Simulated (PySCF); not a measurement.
System: C₄H₁₆N₂Si₂.

```xyz
24

C     1.5864   -1.6001   -0.3451
N     1.3917   -0.1707   -0.3015
C     2.6067    0.5507   -0.5836
Si    0.1265    0.5023    0.6574
C    -0.0551    2.3357    0.2000
N    -1.3001   -0.4198    0.2598
C    -1.6785   -0.4490   -1.1416
Si   -2.5123   -0.9222    1.3827
H     2.3339   -1.9287    0.3871
H     1.9308   -1.8992   -1.3400
H     0.6453   -2.0970   -0.1297
H     3.3873    0.3366    0.1571
H     2.4110    1.6179   -0.5796
H     2.9882    0.2644   -1.5684
H     0.2874    0.3624    2.1134
H    -0.0167    2.4942   -0.8734
H     0.7215    2.9413    0.6547
H    -1.0084    2.7121    0.5558
H    -0.7900   -0.4360   -1.7698
H    -2.3016    0.4107   -1.4061
H    -2.2455   -1.3548   -1.3588
H    -3.0211   -2.2135    0.9040
H    -3.6341    0.0282    1.4507
H    -1.8652   -1.0458    2.6826
```

Geometry: GFN2-xTB.

All numbers below come from PBE0/pcSseg-1, SCF density, gas phase, non-relativistic (PySCF).

Q: What will maps of the electron density and electron localisation function show?

A: C–N (1.44 Å): ρ at the midpoint is about 1.9 e/Å³; the ELF peaks at about 0.90 between the atoms; localised, covalent bonding.
C–H (1.09 Å): ρ is about 2 e/Å³ halfway; the ELF climbs to about 1 towards the hydrogen, as it does in any bond to H (an ordinary covalent bond to hydrogen).

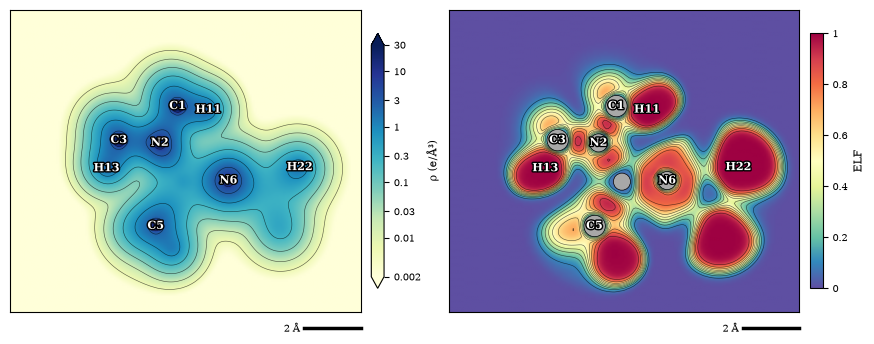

Computed electron density and electron localisation function on the plane of atoms C1, N2 and C3, in this order. Grey discs cover the atomic cores in the ELF map. 

The PBE0/pcSseg-1 NMR shielding run behind this (24 atoms in its input) needed 1.8 min on one thread of Arm Neoverse N1, with a peak memory of 1.1 GiB. The host was shared with other jobs, which can slow a run.
